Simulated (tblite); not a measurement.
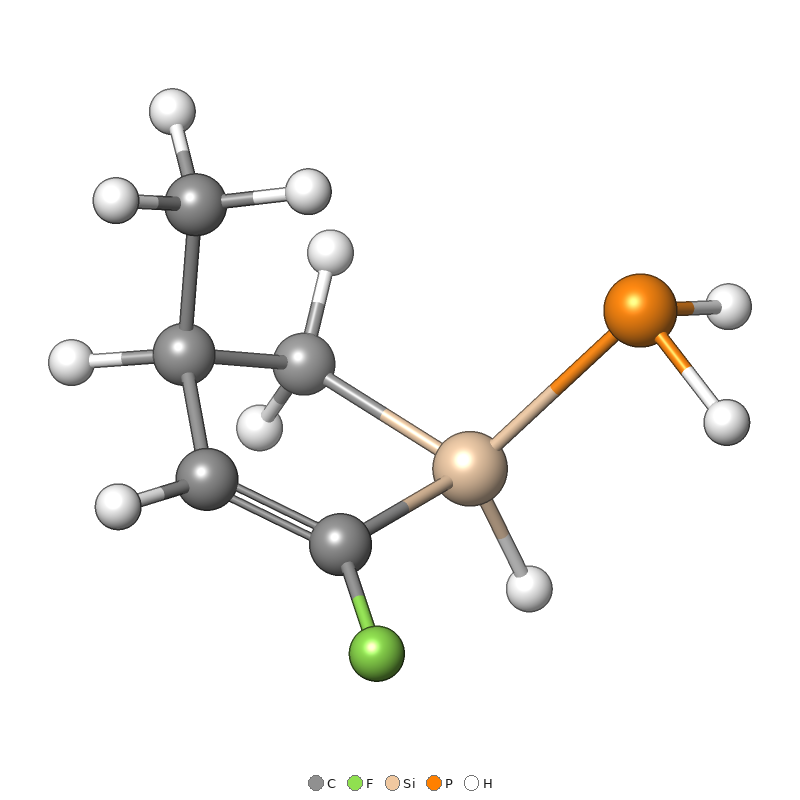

Multiple sticks mark multiple bonds (one Kekulé form).

Computed geometry: GFN2-xTB optimisation. A GFN2-xTB frequency run at this geometry shows a minimum.

What does the picture show?

Formula C₅H₁₀FPSi. As SMILES it reads `C[C@@H]1C=C(F)[Si@H](P)C1`. Independent rings (smallest set): 1 of 5 members. Among its groups: alkene, C–F bond, Si–H bond. This geometry has C1 symmetry. Coordination, clear cases only: 3 C tetrahedral; 2 C trigonal planar; 1 P trigonal pyramidal.

Run time: the GFN2-xTB harmonic vibrations run behind this (18 atoms in its input) took 0.81 s (wall time) on one thread of Arm Neoverse V1, with a peak memory of 0.18 GiB. The host was shared with other jobs, which can slow a run.
